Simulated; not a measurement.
# KMgF3 (001), MgF2 faces on Al(100): work function and capacitance

How does KMgF3 (001), MgF2 faces on Al(100) act as a gate dielectric or work-function layer?

Method: plane-wave DFT, r2SCAN-D4, built-in PAW, in the first sound run; inputs show where later runs differ.

### Step 1. The starting structure

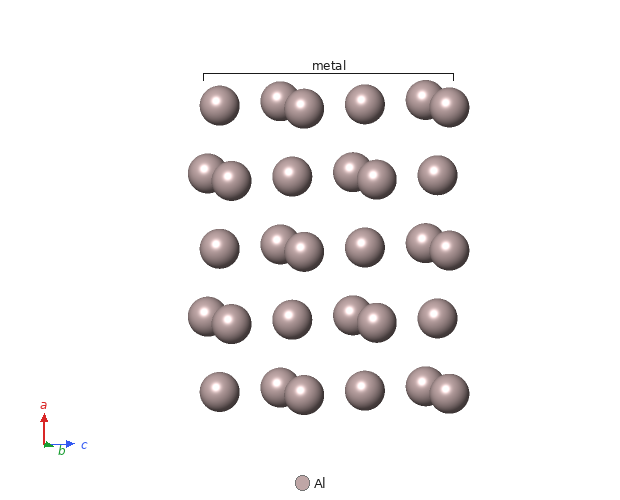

The starting structure, seen from the side, with the c axis across the page (aluminium light grey). 2×1×1 cells are drawn. Some periodic images of atoms are drawn too.

The cell holds 8 atoms: 8 Al. Cell: a = 3.990 Å, b = 3.990 Å, c = 24.148 Å, α = 90.0°, β = 90.0°, γ = 90.0°. Vacuum lies along c.

### Step 2. The bare metal

The metal alone, strained to the film's lattice, gives the work function from which the change is counted. The dipole correction removes the false field that a one-sided slab makes across the periodic vacuum, so each face gets a flat vacuum level of its own.

input.yaml reads:

```yaml
crystal:
  lattice:
    - [3.99, 0.0, 0.0]
    - [0.0, 3.99, 0.0]
    - [0.0, 0.0, 24.1479734636]
  atoms:
    - { symbol: Al, position: [0.0, 0.5, 0.3727020826] }
    - { symbol: Al, position: [0.5, 0.0, 0.3727020826] }
    - { symbol: Al, position: [0.0, 0.0, 0.4575673609] }
    - { symbol: Al, position: [0.5, 0.5, 0.4575673609] }
    - { symbol: Al, position: [0.0, 0.5, 0.5424326391] }
    - { symbol: Al, position: [0.5, 0.0, 0.5424326391] }
    - { symbol: Al, position: [0.0, 0.0, 0.6272979174] }
    - { symbol: Al, position: [0.5, 0.5, 0.6272979174] }
kpoints:
  mp_grid: { grid: [8, 8, 1] }
hamiltonian:
  xc: r2scan
  dispersion: d4
scf:
  occupations: { method: fermi_dirac, width: 0.1 }
  convergence: { dr2_threshold: 1.0e-09 }
efield:
  axis: 3
  dipole_correction: true
  ramp_position: 0.97
  ramp_width: 0.06
relax:
  f_tol: 0.01
  max_steps: 90
  constraints: [{ sites: [0, 1, 2, 3] }]
output:
  write_potential: true
  write_density: true
  volumetric_format: npy
```

Run with:

```console
> dft run input.yaml --threads 4 --pin off --max-ram 12288MiB --backend cpu --events-out ev --progress --plain --runs-dir out
```

Numbers of over 12 decimals in the logs are rounded to 6 here.

The log of the run:

```text
Engine: dft, aarch64-unknown-linux-gnu
Pseudopotentials: kind: paw
Pseudopotential: Al, paw, valence charge 3, recommended cutoff 500 eV (meta_gga), Al.paw
Functional definition: r2SCAN
  parameter k0 = 0.174
  parameter k1 = 0.065
  parameter a1 = 4.9479
  exchange = r2scan_x(k0 = k0, k1 = k1, a1 = a1)
  correlation = r2scan_c
Crystal: 8 atoms, lattice volume = 384.438 Å³
Basis set: ecut = 500 eV, 9745 PW (Γ), exchange–correlation on 120×120×720 points (64 copies of the dense FFT grid, shifted against one another)
Bands: 20, of which v1, the nominal top of the filled ones, is band 12 counted from 1 (11 counted from 0)
Symmetry: 16 space group operations
k-points: 15 of 64
Non-local potential: Al, projectors of the file, l = 0: 2, l = 1: 2, l = 2: 1
PAW form: soft (Blöchl's): semilocal exchange-correlation on the pseudo side does not see the compensation charge
PAW frozen core: Al, regenerated for the run's functional (the file was generated under x = pbe(κ = 0.804, μ = 0.219515), c = pbe(β = 0.066725))
PAW one-centre angular grid: Al, 302 points (default); XC on 160 Gauss nodes
Initial density: superposition of atomic densities (neutral atoms: chi_scale 0, normalization atom), corrected by the library's trained network
Initial wavefunctions: pseudopotential atomic-orbital guess
Functional: x = r2scan, c = r2scan; τ floored in thin density (d = 2e-4 eV/Å³)
SCF iter   1: F=—  HF=-4321.814492 eV  |F-HF|=—  |Δ(HF+E_count)|=         —  Δρ=2.29e-3  dr2=5.07e-2  dr2_τ=2.88e-2  ethr=1.77e-3  p=0.000 e·Å  D=1.41e-14 V/Å  ΔV_dip=-0.00 eV  dr2_dipole=2.24e-7  V_vac-E_F(+/−)=4.19/4.19 eV  ⟨swp⟩=8.6  Hψ=2124  notcnv=0
efield: sawtooth ramp at fractional position 0.9700 (set: `efield.ramp_position`, or a place that a band, a saddle search or an elastic batch's reference lends), width 0.0600; the density the first Hamiltonian is built on has a dipole p = 0.000 e·Å; the dipole correction subtracts the counter field D = 1.41e-14 V/Å, which shifts the + side's vacuum level by -0.00 eV against the − side's; the planar-averaged density in the ramp window peaks in size at 3.6e-6 e/Å³
preconditioner: auto → LDOS  [metal: Δε(μ)=0.276 eV  Ē_g=6.602 eV  σ=0.100 eV  W_gap=0.45  n_scr=32 (ndim 8)  ℏωp=9.3 eV  f_vac=0.538  D(μ)=3.06/eV (n_scr^D=8)  β→1.0]
SCF iter   2: F=—  HF=-4321.861930 eV  |F-HF|=—  |Δ(HF+E_count)|=   4.74e-2  Δρ=6.56e-4  dr2=1.50e-3  dr2_τ=1.23e-5  ethr=2.11e-4  p=0.000 e·Å  D=1.62e-5 V/Å  ΔV_dip=-0.00 eV  dr2_dipole=3.15e-7  V_vac-E_F(+/−)=4.33/4.33 eV  ⟨swp⟩=2.7  Hψ=714  notcnv=0
SCF iter   3: F=—  HF=-4321.862289 eV  |F-HF|=—  |Δ(HF+E_count)|=   3.58e-4  Δρ=1.13e-4  dr2=9.68e-5  dr2_τ=3.82e-7  ethr=6.23e-6  p=-0.000 e·Å  D=-2.39e-6 V/Å  ΔV_dip=0.00 eV  dr2_dipole=2.60e-7  V_vac-E_F(+/−)=4.35/4.35 eV  ⟨swp⟩=2.1  Hψ=515  notcnv=0
SCF iter   4: F=—  HF=-4321.862333 eV  |F-HF|=—  |Δ(HF+E_count)|=   4.44e-5  Δρ=3.31e-5  dr2=1.15e-5  dr2_τ=3.56e-8  ethr=4.03e-7  p=-0.000 e·Å  D=-2.65e-6 V/Å  ΔV_dip=0.00 eV  dr2_dipole=8.37e-9  V_vac-E_F(+/−)=4.34/4.34 eV  ⟨swp⟩=2.1  Hψ=477  notcnv=0
SCF iter   5: F=—  HF=-4321.862334 eV  |F-HF|=—  |Δ(HF+E_count)|=   1.40e-6  Δρ=9.87e-6  dr2=4.54e-7  dr2_τ=1.92e-9  ethr=4.79e-8  p=0.000 e·Å  D=2.40e-6 V/Å  ΔV_dip=-0.00 eV  dr2_dipole=2.25e-10  V_vac-E_F(+/−)=4.35/4.35 eV  ⟨swp⟩=2.1  Hψ=479  notcnv=0
SCF iter   6: F=—  HF=-4321.862329 eV  |F-HF|=—  |Δ(HF+E_count)|=   5.12e-6  Δρ=2.52e-6  dr2=4.38e-8  dr2_τ=1.29e-10  ethr=1.89e-9  p=-0.000 e·Å  D=-9.61e-7 V/Å  ΔV_dip=0.00 eV  dr2_dipole=2.39e-10  V_vac-E_F(+/−)=4.35/4.35 eV  ⟨swp⟩=2.4  Hψ=556  notcnv=0
SCF iter   7: F=—  HF=-4321.862329 eV  |F-HF|=—  |Δ(HF+E_count)|=   4.22e-8  Δρ=4.43e-7  dr2=3.46e-9  dr2_τ=8.07e-12  ethr=1.82e-10  p=0.000 e·Å  D=6.06e-7 V/Å  ΔV_dip=-0.00 eV  dr2_dipole=1.59e-10  V_vac-E_F(+/−)=4.35/4.35 eV  ⟨swp⟩=2.1  Hψ=479  notcnv=0
SCF iter   8: F=-4321.862329 eV  HF=-4321.862329 eV  |F-HF|=1.69e-10  |Δ(HF+E_count)|=  6.43e-10  Δρ=1.22e-7  dr2=8.07e-11  dr2_τ=3.54e-13  ethr=4.17e-12  p=-0.000 e·Å  D=-7.20e-8 V/Å  ΔV_dip=0.00 eV  dr2_dipole=1.32e-12  V_vac-E_F(+/−)=4.35/4.35 eV  ⟨swp⟩=8.7  Hψ=1782  notcnv=0
SCF 1 converged in 8 iterations: F = -4321.862329 eV  dr2 = 8.07e-11
  greatest PAW one-centre occupation: 0.469 electrons in one spin orbital (limit 2), on the Al atom at site 7 (counted from 0), in its partial waves of l = 0
relax step   1: F+E_penalty+E_count = -4321.86232937 eV  Δ(F+E_penalty+E_count) = +0.000e0 eV  max|allowed force component| = 1.400e-1 eV/Å  Δτ_max = 0.0000 Å  (8 SCF iters, accepted)
Initial density: handed on by an earlier stage of this run
Initial wavefunctions: those handed on with the density
iter 1 solved again at ethr=3.80e-4 eV; its pass at ethr=3.10e-3 eV (dr2=9.12e-2 eV) is discarded
SCF iter   1: F=—  HF=-4321.851084 eV  |F-HF|=—  |Δ(HF+E_count)|=         —  Δρ=1.95e-3  dr2=9.63e-2  dr2_τ=1.74e-3  ethr=3.80e-4  p=-0.000 e·Å  D=-7.36e-8 V/Å  ΔV_dip=0.00 eV  dr2_dipole=1.40e-2  V_vac-E_F(+/−)=4.35/4.35 eV  ⟨swp⟩=1.2  Hψ=1733  notcnv=0
efield: sawtooth ramp at fractional position 0.9700 (set: `efield.ramp_position`, or a place that a band, a saddle search or an elastic batch's reference lends), width 0.0600; the density the first Hamiltonian is built on has a dipole p = -0.000 e·Å; the dipole correction subtracts the counter field D = -7.36e-8 V/Å, which shifts the + side's vacuum level by +0.00 eV against the − side's; the planar-averaged density in the ramp window peaks in size at 1.2e-7 e/Å³
preconditioner: auto → LDOS  [metal: Δε(μ)=0.132 eV  Ē_g=6.661 eV  σ=0.100 eV  W_gap=0.30  n_scr=32 (ndim 8)  ℏωp=9.3 eV  f_vac=0.544  D(μ)=2.67/eV (n_scr^D=8)  β→1.0]
SCF iter   2: F=—  HF=-4321.866768 eV  |F-HF|=—  |Δ(HF+E_count)|=   1.57e-2  Δρ=7.43e-4  dr2=1.27e-2  dr2_τ=3.99e-5  ethr=3.80e-4  p=0.011 e·Å  D=5.08e-3 V/Å  ΔV_dip=-0.12 eV  dr2_dipole=1.34e-5  V_vac-E_F(+/−)=4.26/4.39 eV  ⟨swp⟩=2.3  Hψ=484  notcnv=0
SCF iter   3: F=—  HF=-4321.864939 eV  |F-HF|=—  |Δ(HF+E_count)|=   1.83e-3  Δρ=2.61e-4  dr2=1.57e-3  dr2_τ=6.36e-6  ethr=5.29e-5  p=0.000 e·Å  D=7.52e-6 V/Å  ΔV_dip=-0.00 eV  dr2_dipole=5.79e-5  V_vac-E_F(+/−)=4.37/4.37 eV  ⟨swp⟩=2.1  Hψ=452  notcnv=0
SCF iter   4: F=—  HF=-4321.864804 eV  |F-HF|=—  |Δ(HF+E_count)|=   1.35e-4  Δρ=5.65e-5  dr2=2.33e-5  dr2_τ=1.57e-7  ethr=6.53e-6  p=-0.000 e·Å  D=-1.69e-4 V/Å  ΔV_dip=0.00 eV  dr2_dipole=1.24e-7  V_vac-E_F(+/−)=4.38/4.38 eV  ⟨swp⟩=2.2  Hψ=441  notcnv=0
[...]
preconditioner: auto → LDOS  [metal: Δε(μ)=0.028 eV  Ē_g=6.619 eV  σ=0.100 eV  W_gap=0.07  n_scr=32 (ndim 8)  ℏωp=9.3 eV  f_vac=0.539  D(μ)=2.89/eV (n_scr^D=8)  β→1.0]
SCF iter   2: F=—  HF=-4321.876788 eV  |F-HF|=—  |Δ(HF+E_count)|=   2.65e-3  Δρ=3.07e-4  dr2=7.29e-3  dr2_τ=7.15e-6  ethr=5.80e-5  p=-0.001 e·Å  D=-5.04e-4 V/Å  ΔV_dip=0.01 eV  dr2_dipole=2.03e-3  V_vac-E_F(+/−)=4.38/4.37 eV  ⟨swp⟩=2.4  Hψ=673  notcnv=0
SCF iter   3: F=—  HF=-4321.876395 eV  |F-HF|=—  |Δ(HF+E_count)|=   3.93e-4  Δρ=7.97e-5  dr2=1.11e-4  dr2_τ=8.50e-7  ethr=3.04e-5  p=-0.001 e·Å  D=-3.53e-4 V/Å  ΔV_dip=0.01 eV  dr2_dipole=2.89e-5  V_vac-E_F(+/−)=4.37/4.37 eV  ⟨swp⟩=1.2  Hψ=303  notcnv=0
SCF iter   4: F=—  HF=-4321.876426 eV  |F-HF|=—  |Δ(HF+E_count)|=   3.17e-5  Δρ=2.08e-5  dr2=9.89e-6  dr2_τ=1.29e-8  ethr=4.64e-7  p=-0.001 e·Å  D=-3.27e-4 V/Å  ΔV_dip=0.01 eV  dr2_dipole=8.00e-7  V_vac-E_F(+/−)=4.37/4.36 eV  ⟨swp⟩=2.1  Hψ=447  notcnv=0
SCF iter   5: F=—  HF=-4321.876428 eV  |F-HF|=—  |Δ(HF+E_count)|=   1.49e-6  Δρ=4.98e-6  dr2=2.14e-7  dr2_τ=1.35e-9  ethr=4.12e-8  p=-0.001 e·Å  D=-3.72e-4 V/Å  ΔV_dip=0.01 eV  dr2_dipole=3.96e-8  V_vac-E_F(+/−)=4.37/4.36 eV  ⟨swp⟩=2.4  Hψ=443  notcnv=0
SCF iter   6: F=—  HF=-4321.876419 eV  |F-HF|=—  |Δ(HF+E_count)|=   8.41e-6  Δρ=1.92e-6  dr2=6.50e-8  dr2_τ=1.15e-10  ethr=8.93e-10  p=-0.001 e·Å  D=-3.58e-4 V/Å  ΔV_dip=0.01 eV  dr2_dipole=2.59e-9  V_vac-E_F(+/−)=4.37/4.36 eV  ⟨swp⟩=2.4  Hψ=538  notcnv=0
SCF iter   7: F=—  HF=-4321.876419 eV  |F-HF|=—  |Δ(HF+E_count)|=   1.44e-8  Δρ=5.18e-7  dr2=3.12e-9  dr2_τ=9.95e-12  ethr=2.71e-10  p=-0.001 e·Å  D=-3.60e-4 V/Å  ΔV_dip=0.01 eV  dr2_dipole=1.76e-10  V_vac-E_F(+/−)=4.37/4.36 eV  ⟨swp⟩=2.4  Hψ=465  notcnv=0
SCF iter   8: F=-4321.876419 eV  HF=-4321.876419 eV  |F-HF|=8.37e-11  |Δ(HF+E_count)|=   1.41e-9  Δρ=1.30e-7  dr2=2.76e-10  dr2_τ=5.00e-13  ethr=4.17e-12  p=-0.001 e·Å  D=-3.59e-4 V/Å  ΔV_dip=0.01 eV  dr2_dipole=4.60e-14  V_vac-E_F(+/−)=4.37/4.36 eV  ⟨swp⟩=8.8  Hψ=1797  notcnv=0
SCF 3 converged in 8 iterations: F = -4321.876419 eV  dr2 = 2.76e-10
relax step   3: F+E_penalty+E_count = -4321.87641950 eV  Δ(F+E_penalty+E_count) = -1.159e-2 eV  max|allowed force component| = 5.896e-3 eV/Å  Δτ_max = 0.0654 Å  (8 SCF iters, accepted)
NSCF: frozen V_eff on 15 k-points
the band table was solved once a step of the walk had ended and its energy, with any forces and stress, was formed, with the checks that follow a solve (2200 applications of the Hamiltonian). They found nothing against the state; the energy, forces and stress were not computed again (output.eigenvalues in the input reference)
iter 1 solved again at ethr=1.15e-12 eV; its pass at ethr=3.10e-3 eV (dr2=2.77e-10 eV) is discarded
SCF iter   1: F=—  HF=-4321.876419 eV  |F-HF|=—  |Δ(HF+E_count)|=         —  Δρ=1.30e-7  dr2=2.76e-10  dr2_τ=5.00e-13  ethr=1.15e-12  p=-0.001 e·Å  D=-3.59e-4 V/Å  ΔV_dip=0.01 eV  dr2_dipole=4.63e-14  V_vac-E_F(+/−)=4.37/4.36 eV  ⟨swp⟩=2.8  Hψ=2036  notcnv=0
efield: sawtooth ramp at fractional position 0.9700 (kept from the solve that this one continues, or follows in the run), width 0.0600; the density the first Hamiltonian is built on has a dipole p = -0.001 e·Å; the dipole correction subtracts the counter field D = -3.59e-4 V/Å, which shifts the + side's vacuum level by +0.01 eV against the − side's; the planar-averaged density in the ramp window peaks in size at 1.8e-8 e/Å³
preconditioner: auto → LDOS  [metal: Δε(μ)=0.032 eV  Ē_g=6.618 eV  σ=0.100 eV  W_gap=0.08  n_scr=32 (ndim 8)  ℏωp=9.3 eV  f_vac=0.539  D(μ)=2.88/eV (n_scr^D=8)  β→1.0]
SCF iter   2: F=-4321.876419 eV  HF=-4321.876419 eV  |F-HF|=2.64e-11  |Δ(HF+E_count)|=  8.19e-12  Δρ=7.04e-8  dr2=1.44e-10  dr2_τ=3.79e-13  ethr=1.15e-12  p=-0.001 e·Å  D=-3.59e-4 V/Å  ΔV_dip=0.01 eV  dr2_dipole=1.01e-11  V_vac-E_F(+/−)=4.37/4.36 eV  ⟨swp⟩=7.9  Hψ=1560  notcnv=0
SCF 4 converged in 2 iterations: F = -4321.876419 eV  dr2 = 1.44e-10
NSCF: frozen V_eff on 15 k-points
the band table was solved once a step of the walk had ended and its energy, with any forces and stress, was formed, with the checks that follow a solve (2083 applications of the Hamiltonian). They found nothing against the state; the energy, forces and stress were not computed again (output.eigenvalues in the input reference)
WARN: The output density's exchange-correlation potential varies sharply where the density is thin. Do not read a vacuum level from v_tot or v_xc, or from such a field of the output density. On a cell that repeats whose density bears no net charge and no dipole along the vacuum's axis use v_es (v_loc + v_h of the components); under efield.dipole_correction with no amplitude use v_es + v_field, which holds any externa [...]
SCF converged after 2 iterations
Free energy (F): -4321.876419 eV
Harris-Foulkes:  -4321.876419 eV  (|F-HF|=2.64e-11)
Internal energy: -4321.783524 eV  (E = F + TS)
E sigma→0 (E₀):  -4321.829972 eV
Entropy (-TS):   -0.092895 eV (-11.612 meV/atom)
Fermi energy:    -0.107135 eV
Dipole field:    D = -0.000356 V/Å  (p = -0.000756 e·Å, saw-weighted, corrected)
Work function:   Φ+ = 4.3701 eV   Φ− = 4.3615 eV
Levels:          The Fermi level and band energies are counted from a zero that moves with the ramp; work functions are not
--- Per-component energies (eV) ---
  E_band       = -107.194790
  E_kinetic    = 176.610213
  E_local      = -5740.074027  (includes V_loc(G=0)·N_el)
  E_nonlocal   = 78.500902
  E_hartree    = 2818.573414
  E_xc         = -288.578543
  E_vxc        = -242.048028  (∫ρ·V_xc dr)
  E_paw        = -3784.576736  (= ΣΔE_a)
  E_vpaw       = -27.039655  (= ΣTr[D̂ρ^β])
  E_aug_tail   = -0.000006  (compensation charges beyond the density's cutoff)
  E_vtau       = 9.709284  (kinetic-family band-sum trace: ∫τ·v_τ [+ j·A + Jᵃ·Aᵃ] dr)
  E_efield     = 0.000000  (sawtooth field / dipole correction)
  E_vefield    = -0.000278  (∫n·V_field dr)
  E_ewald      = 2418.907505
  E_disp       = -0.665383  (pairwise vdW)
  E_core_change = -0.480864  (= ΣΔE_core)
  E_smearing   = -0.092895  (= −TS)
  E_closure    = 0.000000  (closes the sum)
  Σ components = -4321.876419   (vs F -4321.876419, Δ=0.00e0)
--- Forces (eV/Å), atoms counted from 1 ---
  atom   1  Al     0.00000000     0.00000000     0.09005551
  atom   2  Al     0.00000000    -0.00000000     0.09005551
  atom   3  Al    -0.00000000    -0.00000000    -0.10044810
  atom   4  Al    -0.00000000    -0.00000000    -0.10044810
  atom   5  Al    -0.00000000     0.00000000     0.00589036
  atom   6  Al    -0.00000000     0.00000000     0.00589036
  atom   7  Al     0.00000000    -0.00000000     0.00450420
  atom   8  Al     0.00000000    -0.00000000     0.00450420
  max |Σ_I F_I| component: 3.92e-6 eV/Å
--- Band table (eV; the first three rows and the last of 15) ---
  k-point 0: bands = [... 8 lower, -1.3578, -1.1873, -1.1477, 0.4093, 0.4514, 0.7566, 0.7566, 1.3960, ... 4 higher]
  k-point 1: bands = [... 8 lower, -1.2162, -0.9769, -0.7052, 0.4133, 0.8946, 0.8980, 1.5295, 1.9898, ... 4 higher]
  k-point 2: bands = [... 8 lower, -1.7785, -0.7915, -0.6186, 0.6584, 1.0232, 1.3220, 1.8966, 2.3357, ... 4 higher]
  k-point 14: bands = [... 8 lower, -3.0494, -3.0494, -3.0389, -3.0389, -0.0346, -0.0346, -0.0256, -0.0256, ... 4 higher]
--- Relaxed structure (3 steps of the walk, 3 accepted, 0 SCFs on fresh bases) ---
  F+E_penalty+E_count = -4321.87641950 eV   max|allowed force component| = 5.896e-3 eV/Å
  atoms:
    - { symbol: Al, position: [0.0, 0.5, 0.372702] }
    - { symbol: Al, position: [0.5, 0.0, 0.372702] }
    - { symbol: Al, position: [0.0, 0.0, 0.457567] }
    - { symbol: Al, position: [0.5, 0.5, 0.457567] }
    - { symbol: Al, position: [0, 0.5, 0.540444] }
    - { symbol: Al, position: [0.5, 0, 0.540444] }
    - { symbol: Al, position: [0, 0, 0.623881] }
    - { symbol: Al, position: [0.5, 0.5, 0.623881] }
```

It took 26 s on 4 threads of Arm Neoverse V1, shared host; peak memory 1.2 GiB.

The steps of the relaxation:

```
step  energy less that of the first step (eV)  largest force component (eV/Å)
   1                                   0.0000                          0.1400
   2                                  -0.0025                          0.1334
   3                                  -0.0141                          0.0059
```

The run keeps the 16 symmetry operations that it works with, so distortions that break them were not tested.

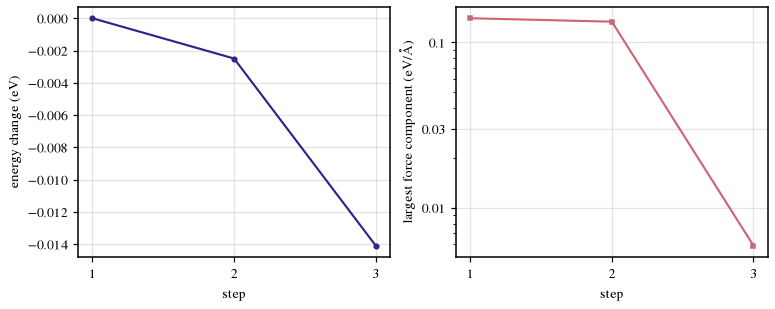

Energy and largest force along the relaxation.

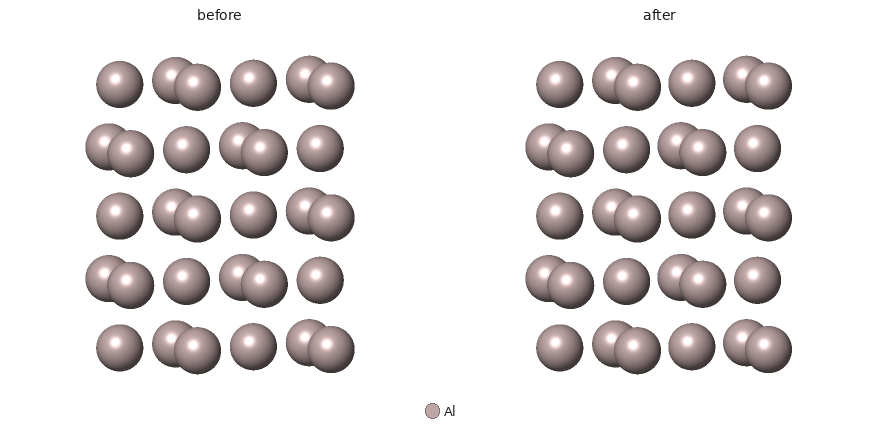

Before and after, at one scale.

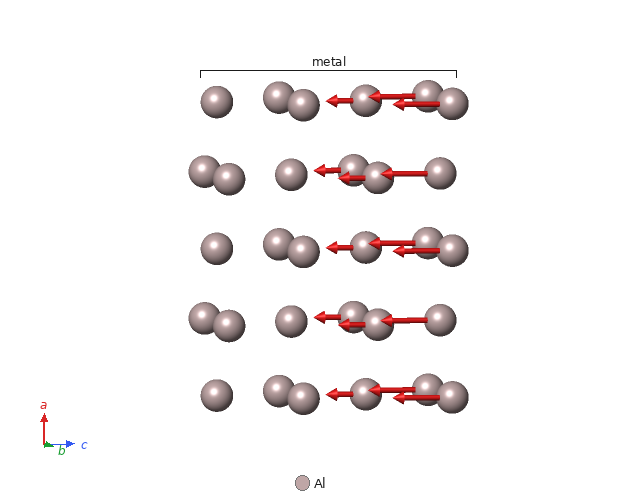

Displacements in the relaxation, exaggerated; the longest in the cell stands for 0.08 Å. 2×1×1 cells are drawn. Some periodic images of atoms are drawn too.

The atoms that moved most (Å):

```csv
atom,dx,dy,dz,length
Al7,0.000,0.000,-0.083,0.083
Al8,0.000,0.000,-0.083,0.083
Al5,0.000,0.000,-0.048,0.048
Al6,0.000,0.000,-0.048,0.048
```

Numbers from this step:

| Property | Result |
| --- | --- |
| energy at zero smearing | -4321.8300 eV |
| work function, upper face | 4.370 eV |
| dipole along the normal | -7.56e-4 e·Å |

Running mean over 2.049 and then 3.99 Å of the planar mean; the ramp of the sawtooth is left out. Electron's electrostatic potential energy less the Fermi level against z:

```csv
z (Å),electron's electrostatic potential energy less the Fermi level (eV)
3,4.36
4,4.36
5,4.28
6,3.62
7,1.85
8,-0.383
9,-2.58
10,-4.22
11,-4.75
12,-4.82
13,-4.81
14,-4.35
15,-2.78
16,-0.562
17,1.70
18,3.55
19,4.27
20,4.36
21,4.37
```

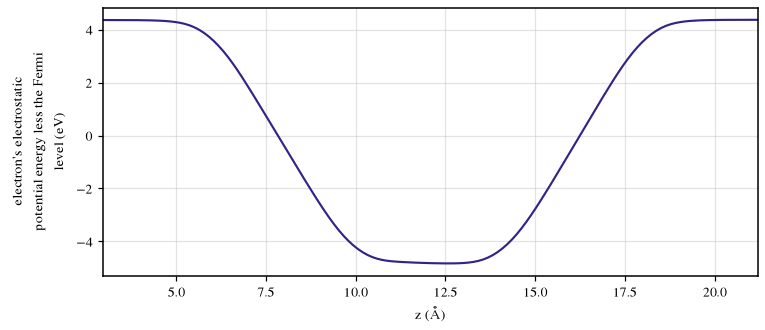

Electron's electrostatic potential energy less the Fermi level against z.

The relaxation took 3 steps and lowered the energy by 0.014 eV; the largest force on the free atoms ends at 0.0059 eV/Å.

The work function of the upper face is 4.37 eV.

[end of part 1 of 5]

[Logs are printed without paths, hosts, clocks, repeated set-up lines and the standing remarks that a program may print on its own settings, such as how far it seeks lower states.]

[Hosts, paths, dates, database ids (printed as entryN), source tags and the programs' standing remarks are cut or masked in the printed files.]

[Maps of the electrostatic potential energy from the program leave out the sawtooth potential of an applied field or a dipole correction, so their vacuum need not be flat; planar profiles and work functions include it.]
